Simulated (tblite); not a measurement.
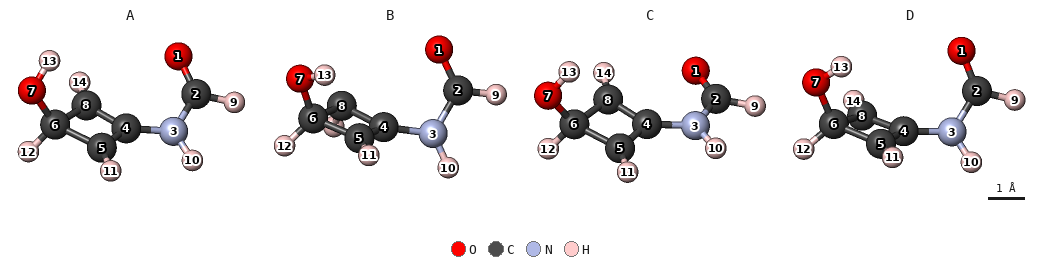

4 geometries from one relaxation of C5H6NO2 (multiplicity 2), in shuffled order. A ball-and-stick model, seen at a tilt.

Method: tblite, GFN2-xTB geometry optimisation, gas phase. 

Q: Put them in the order of the run, from the start to the converged end.

A: B, D, A, C. They are steps 0, 17, 47, 91, at +1.565 eV, +0.295 eV, +0.101 eV relative to the last. Over 91 geometry steps the energy falls by 1.565 eV. The largest move after the best rigid fit is that of H14, 1.60 Å. By element the largest moves are H 1.60 Å, O 1.35 Å, C 0.48 Å, N 0.34 Å. Near-neighbour distances that change, for instance: C4–C8 1.477 → 1.390 Å, C4–C5 1.312 → 1.391 Å, C2–N3 1.422 → 1.361 Å, O1–C2 1.260 → 1.200 Å. Bond angles that change, for instance: C4–C8–H14 109.3° → 134.9°, C6–C8–H14 116.8° → 134.6°, C5–C6–O7 108.9° → 118.1°. Groups turn about N3–C4 by about 60°, C6–O7 by about 55°.

Timing: the GFN2-xTB geometry optimisation behind this (14 atoms in its input) took 0.52 s on one thread of Arm Neoverse V1, with a peak memory of 0.16 GiB. The host was shared with other jobs.
